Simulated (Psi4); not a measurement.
## Property calculation, with input and output: HIO

System: HIO (hypoiodous acid).
Method: B3LYP/def2-TZVPD, RKS, core potentials def2 (Psi4 1.11).

The geometry comes from this level: PBE0-D4/def2-TZVP.

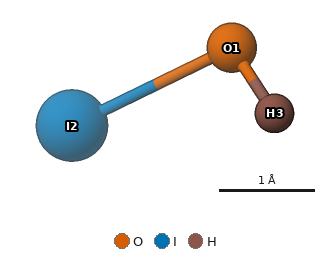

Figure 1. The structure as given in the input (ball-and-stick view, seen at a tilt; atoms are numbered from 1 in the order of the input).

## Input (job.py)
```python
import psi4

psi4.set_memory('1600 MB')
psi4.set_num_threads(1)
psi4.set_output_file('output.dat', False)

mol = psi4.geometry("""
O     -0.71097166    -0.88371152    -0.47885660
I      2.35669635     0.24602344     1.31721470
H     -1.64574358     0.63768808    -0.83833920
units bohr
symmetry c1
""")

psi4.set_options(dict(reference='rks', puream=True, scf_type='pk', dft_radial_points=99, dft_spherical_points=590))

e_tot, wfn = psi4.energy('b3lyp/def2-TZVPD', return_wfn=True)
psi4.oeprop(wfn, 'DIPOLE', 'QUADRUPOLE', 'MULLIKEN_CHARGES', 'LOWDIN_CHARGES', title='B3LYP')
print(f'total energy {e_tot:.8f} hartree = {e_tot * 27.211386:.5f} eV')
for k, v in sorted(psi4.core.scalar_variables().items()):
    print(f'{k:45s} {v:18.10f}')
```

Hardware: 1 thread of Intel Xeon @ 2.50GHz (Skylake/Cascade Lake), 64 GiB of memory available, shared host.

Command:
```bash
python job.py
```

## What the program printed
```
Psi4 1.11 release

   => Loading Basis Set <=

    Name: DEF2-TZVPD
    Role: ORBITAL
    Keyword: BASIS

    !!!  WARNING: ECP capability is in beta. Please check occupations closely.  !!!

         ---------------------------------------------------------
                                   SCF
                              RKS Reference
                        1 Threads,   1525 MiB Core
         ---------------------------------------------------------

  ==> Geometry <==

    Molecular point group: c1
    Full point group: Cs

    Geometry (in Bohr), charge = 0, multiplicity = 1:

       Center              X                  Y                   Z               Mass
    ------------   -----------------  -----------------  -----------------  -----------------
         O           -3.126595830942    -1.010825560337    -0.000000000000    15.994914619570
         I            0.426785032098     0.123301706018     0.000000000000   126.904471900000
         H           -4.119063939287     0.516489102371     0.000000000000     1.007825032230

  Running in c1 symmetry.

  Rotational constants: A =     20.93230  B =      0.28364  C =      0.27985 [cm^-1]
  Rotational constants: A = 627534.65513  B =   8503.31070  C =   8389.62835 [MHz]
  Nuclear repulsion =   63.490741648881688

  Charge       = 0
  Multiplicity = 1
  Electrons    = 34
  Nalpha       = 17
  Nbeta        = 17

  ==> Algorithm <==

  SCF Algorithm Type is PK.
  DIIS enabled.
  MOM disabled.
  Fractional occupation disabled.
  Guess Type is SAD.
  Energy threshold   = 1.00e-06
  Density threshold  = 1.00e-06
  Integral threshold = 1.00e-12

  ==> Primary Basis <==

  Basis Set: DEF2-TZVPD
    Blend: DEF2-TZVPD
    Number of shells: 38
    Number of basis functions: 108
    Number of Cartesian functions: 124
    Spherical Harmonics?: true
    Max angular momentum: 3

  Core potential: DEF2-TZVPD
    Number of shells: 4
    Number of ECP primitives: 29
    Number of ECP core electrons: 28
    Max angular momentum: 3

  ==> DFT Potential <==

   => LibXC <=

    Version 7.1.2

   => Composite Functional: B3LYP <=

    B3LYP Hyb-GGA Exchange-Correlation Functional

    Deriv               =              1
    GGA                 =           TRUE
    Meta                =          FALSE

    Exchange Hybrid     =           TRUE
    MP2 Hybrid          =          FALSE

   => Exchange Functionals <=

    0.0800   Slater exchange
    0.7200         Becke 88

   => Exact (HF) Exchange <=

    0.2000               HF

   => Correlation Functionals <=

    0.1900   Vosko, Wilk & Nusair (VWN5_RPA)
    0.8100   Lee, Yang & Parr

   => LibXC Density Thresholds  <==

    XC_HYB_GGA_XC_B3LYP:  1.00E-15

   => Molecular Quadrature <=

    Radial Scheme          =       TREUTLER
    Pruning Scheme         =           NONE
    Nuclear Scheme         =       TREUTLER

    Blocking Scheme        =         OCTREE
    BS radius alpha        =              1
    Pruning alpha          =              1
    Radial Points          =             99
    Spherical Points       =            590
    Total Points           =         170391
    Total Blocks           =           1338
    Max Points             =            256
    Max Functions          =            107
    Weights Tolerance      =       1.00E-15

  ==> Integral Setup <==

  Using in-core PK algorithm.
   Calculation information:
      Number of atoms:                   3
      Number of AO shells:              38
      Number of primitives:             64
      Number of atomic orbitals:       124
      Number of basis functions:       108

      Integral cutoff                 1.00e-12
      Number of threads:                 1

  Performing in-core PK
  Using 34650882 doubles for integral storage.
  We computed 268431 shell quartets total.
  Whereas there are 274911 unique shell quartets.

  ==> DiskJK: Disk-Based J/K Matrices <==

    J tasked:                  Yes
    K tasked:                  Yes
    wK tasked:                  No
    Memory [MiB]:             1037
    Schwarz Cutoff:          1E-12

  Cached 20.0% of DFT collocation blocks in 0.092 [GiB].

  Minimum eigenvalue in the overlap matrix is 8.2428042190E-04.
  Reciprocal condition number of the overlap matrix is 1.3023348449E-04.
    Using symmetric orthogonalization.

  ==> Pre-Iterations <==

  SCF Guess: Superposition of Atomic Densities via on-the-fly atomic UHF (no occupation information).

   -------------------------
    Irrep   Nso     Nmo
   -------------------------
     A        108     108
   -------------------------
    Total     108     108
   -------------------------

  ==> Iterations <==

                        Total Energy        Delta E     RMS |[F,P]|

   @RKS iter SAD:  -371.27422210954302   -3.71274e+02   0.00000e+00
   @RKS iter   1:  -373.18610136857205   -1.91188e+00   9.32029e-03 ADIIS/DIIS
   @RKS iter   2:  -373.21687531979819   -3.07740e-02   9.86619e-03 ADIIS/DIIS
   @RKS iter   3:  -373.62552451312865   -4.08649e-01   1.10414e-03 ADIIS/DIIS
   @RKS iter   4:  -373.62207572332085    3.44879e-03   1.43984e-03 ADIIS/DIIS
   @RKS iter   5:  -373.63093422387078   -8.85850e-03   1.71562e-04 ADIIS/DIIS
   @RKS iter   6:  -373.63102654048367   -9.23166e-05   2.85607e-05 DIIS
   @RKS iter   7:  -373.63103037436946   -3.83389e-06   3.99757e-06 DIIS
   @RKS iter   8:  -373.63103045465130   -8.02818e-08   1.84840e-06 DIIS
   @RKS iter   9:  -373.63103046661524   -1.19639e-08   4.62080e-07 DIIS
  Energy and wave function converged.

  ==> Post-Iterations <==

   Electrons on quadrature grid:
      Ntotal   =   33.9999999721 ; deviation = -2.789e-08

    Orbital Energies [Eh]
    ---------------------

    Doubly Occupied:

       1A    -19.175215     2A     -6.878720     3A     -4.907732
       4A     -4.889207     5A     -4.888762     6A     -1.955150
       7A     -1.949252     8A     -1.948741     9A     -1.933073
      10A     -1.933071    11A     -1.027695    12A     -0.705989
      13A     -0.506312    14A     -0.406610    15A     -0.376307
      16A     -0.279046    17A     -0.261357

    Virtual:

      18A     -0.109514    19A     -0.003484    20A      0.020433
      21A      0.025175    22A      0.028493    23A      0.065239
      24A      0.077047    25A      0.082441    26A      0.087239
      27A      0.096121    28A      0.125818    29A      0.139780
      30A      0.147820    31A      0.163810    32A      0.222037
      33A      0.225526    34A      0.230548    35A      0.247385
      36A      0.259497    37A      0.299460    38A      0.325013
      39A      0.334785    40A      0.339358    41A      0.361791
      42A      0.366273    43A      0.418301    44A      0.440776
      45A      0.461739    46A      0.492095    47A      0.522616
      48A      0.571486    49A      0.612826    50A      0.648642
      51A      0.685737    52A      0.752006    53A      0.849944
      54A      0.850310    55A      0.858541    56A      0.877058
      57A      0.903808    58A      0.952210    59A      0.960525
      60A      0.987113    61A      1.041078    62A      1.195748
      63A      1.253128    64A      1.370174    65A      1.469809
      66A      1.469978    67A      1.501473    68A      1.503482
      69A      1.513919    70A      1.538789    71A      1.628271
      72A      1.729835    73A      1.769455    74A      2.093833
      75A      2.109920    76A      2.210979    77A      2.456265
      78A      2.709437    79A      2.757779    80A      2.878754
      81A      3.018263    82A      3.021694    83A      3.027335
      84A      3.035217    85A      3.056098    86A      3.120634
      87A      3.168164    88A      3.486916    89A      3.810540
      90A      4.286367    91A      5.074787    92A      5.137116
      93A      5.182218    94A      5.260349    95A      5.394425
      96A      5.396181    97A      6.161909    98A      6.391232
      99A      6.441623   100A      6.455896   101A      6.659837
     102A      6.996842   103A     34.494647   104A     34.520393
     105A     34.718096   106A     42.754496   107A     43.513727
     108A    117.786604

    Final Occupation by Irrep:
              A
    DOCC [    17 ]
    NA   [    17 ]
    NB   [    17 ]

  @RKS Final Energy:  -373.63103046661524

   => Energetics <=

    Nuclear Repulsion Energy =             63.4907416488816878
    One-Electron Energy =                -748.2779002790620098
    Two-Electron Energy =                 336.4826502961593633
    DFT Exchange-Correlation Energy =     -25.3265221325942633
    Empirical Dispersion Energy =           0.0000000000000000
    VV10 Nonlocal Energy =                  0.0000000000000000
    Total Energy =                       -373.6310304666152433

Computation Completed

Properties will be evaluated at   0.000000,   0.000000,   0.000000 [a0]

Properties computed using the SCF density matrix

 Multipole Moments:

 ------------------------------------------------------------------------------------
     Multipole            Electronic (a.u.)      Nuclear  (a.u.)        Total (a.u.)
 ------------------------------------------------------------------------------------

 L = 1.  Multiply by 2.5417464519 to convert [e a0] to [Debye]
 Dipole X            :         18.4681336          -18.4622048            0.0059288
 Dipole Y            :          5.0261501           -4.4875727            0.5385773
 Dipole Z            :         -0.0000015           -0.0000000           -0.0000015
 Magnitude           :                                                    0.5386100

 ------------------------------------------------------------------------------------

	total time  =         14 seconds =       0.23 minutes

Properties will be evaluated at   0.000000,   0.000000,   0.000000 [a0]

Properties computed using the B3LYP density matrix

 Multipole Moments:

 ------------------------------------------------------------------------------------
     Multipole            Electronic (a.u.)      Nuclear  (a.u.)        Total (a.u.)
 ------------------------------------------------------------------------------------

 L = 1.  Multiply by 2.5417464519 to convert [e a0] to [Debye]
 Dipole X            :         18.4681336          -18.4622048            0.0059288
 Dipole Y            :          5.0261501           -4.4875727            0.5385773
 Dipole Z            :         -0.0000015           -0.0000000           -0.0000015
 Magnitude           :                                                    0.5386100

 L = 2.  Multiply by 1.3450342976 to convert [e a0^2] to [Debye ang]
 Quadrupole XX       :       -121.0518274           99.7251362          -21.3266911
 Quadrupole XY       :        -26.3455092           24.4716753           -1.8738339
 Quadrupole XZ       :         -0.0000039            0.0000000           -0.0000039
 Quadrupole YY       :        -33.8391633            8.8209903          -25.0181730
 Quadrupole YZ       :         -0.0000012            0.0000000           -0.0000012
 Quadrupole ZZ       :        -25.3577773            0.0000000          -25.3577773
 Traceless XX        :        -60.9689047           63.5430941            2.5741893
 Traceless YY        :         26.2437594          -27.3610519           -1.1172925
 Traceless ZZ        :         34.7251454          -36.1820422           -1.4568968

 ------------------------------------------------------------------------------------
  Mulliken Charges: (a.u.)
   Center  Symbol    Alpha    Beta     Spin     Total
       1     O     4.28805  4.28805  0.00000 -0.57610
       2     I    12.38440 12.38440  0.00000  0.23120
       3     H     0.32755  0.32755  0.00000  0.34490

   Total alpha = 17.00000, Total beta = 17.00000, Total charge = -0.00000

  Lowdin Charges: (a.u.)
   Center  Symbol    Alpha    Beta     Spin     Total
       1     O     4.37733  4.37733  0.00000 -0.75466
       2     I    12.10518 12.10518  0.00000  0.78964
       3     H     0.51749  0.51749  0.00000 -0.03499

  Total alpha = 17.00000, Total beta = 17.00000, Total charge =  0.00000
```

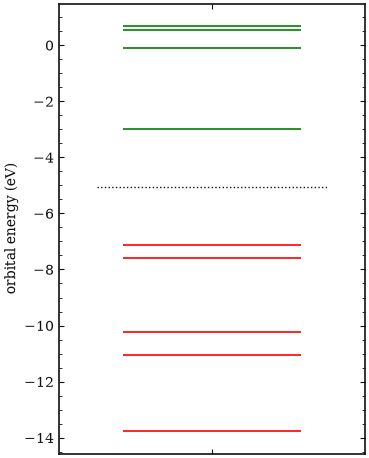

Figure 2. Orbital energies near the frontier; the dotted line parts filled from empty levels, and levels within 0.02 eV of each other stand side by side. Highest filled −7.11 eV, lowest empty −2.98 eV, 4.13 eV apart.

## Key numbers

| quantity | value |
| --- | --- |
| outcome | converged |
| total energy | −373.631030 hartree |
| basis functions | 108 |
| HOMO | −7.11 eV |
| LUMO | −2.98 eV |
| dipole moment | 1.37 D |
| wall time | 16 s |
| peak memory | 0.58 GiB |
